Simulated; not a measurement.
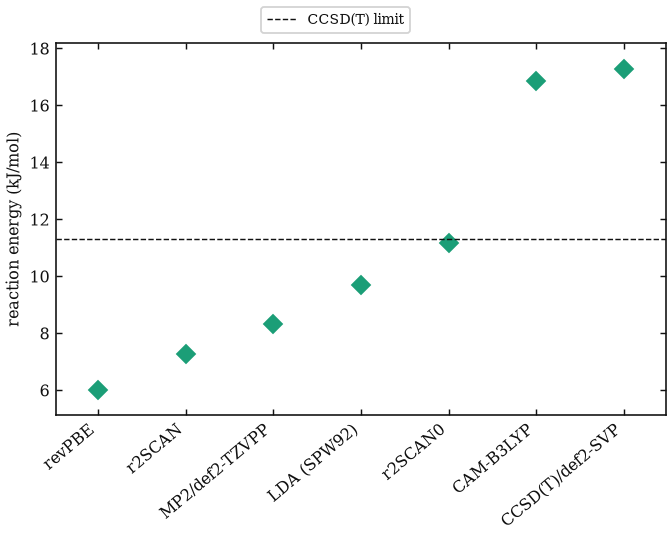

Electronic reaction energy of CH₆O₂Si (OC(O)[SiH3]) + HI (I) → CH₃IO₂ (OC(O)I) + SiH₄ ([SiH4]) (SMILES in brackets) at several levels (functionals in def2-TZVPP unless a basis is named), isolated molecules at PBE0-D4 triple-zeta geometries, minima by their frequencies, no zero-point or thermal terms. The line is frozen-core CCSD(T) at the basis limit (MP2 extrapolated from triple and quadruple zeta, plus CCSD(T) less MP2 in a smaller set). The distance of MP2/def2-TZVPP and CCSD(T)/def2-SVP to the limit includes basis error. Core potentials past Kr.

What do zero-point energy and temperature add?

Answer. Zero-point change 2.5 kJ/mol; at 298.15 K and 1 bar the CCSD(T) limit plus thermal terms gives an enthalpy of reaction of 12.8 and a free energy of 14.0 kJ/mol (harmonic PBE0-D4 modes, ideal gas).

What range do the values span, the line included?

Answer. From 6.0 kJ/mol (revPBE) to 17.3 kJ/mol (CCSD(T)/def2-SVP).

Caveats: outer-core shells are correlated without core-valence functions, which makes the correlated values less sure; spin-orbit coupling is left out, and with I it can shift these values.
